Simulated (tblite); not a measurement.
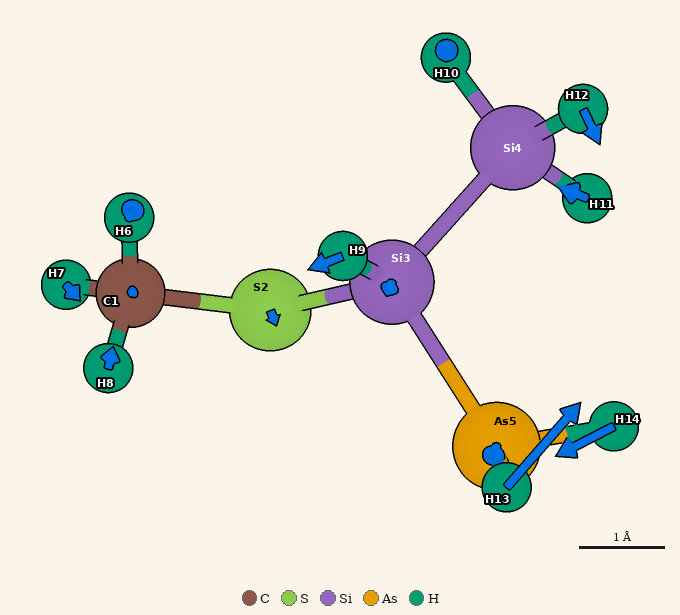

A relaxation of CH$_{9}$AsSSi$_{2}$ (charge +1, multiplicity 2). The starting structure is drawn; blue arrows show the displacements, at their true length. The two geometries are superimposed by the best rigid fit.

A ball-and-stick model, seen at a tilt.

These are results of GFN2-xTB geometry optimisation, gas phase (tblite), not measurements. 

Which element moves most?

Answer. Hydrogen: up to 1.40 Å, against 0.49 Å for arsenic.

What did the optimiser do to the structure, and how much energy did it gain?

Answer. The energy falls by 1.007 eV in 130 geometry steps. H13 moves most after the best rigid fit: 1.40 Å. Largest moves by element: H 1.40 Å, As 0.49 Å, Si 0.27 Å, S 0.22 Å, C 0.13 Å. Near-neighbour distances that change, for instance: Si3–Si4 2.246 → 2.471 Å, Si3–As5 2.320 → 2.390 Å, As5–H13 1.562 → 1.498 Å, As5–H14 1.553 → 1.496 Å. Among the angles between lasting bonds that change: H13–As5–H14 111.8° → 90.6°, Si3–As5–H13 112.6° → 92.3°, Si3–As5–H14 108.5° → 93.0°. Among other motions, groups turn about Si3–Si4 by about 30°.

The GFN2-xTB geometry optimisation behind this (14 atoms in its input) took 0.89 s on one thread of Arm Neoverse V2, with a peak memory of 0.17 GiB. The host was shared with other jobs.
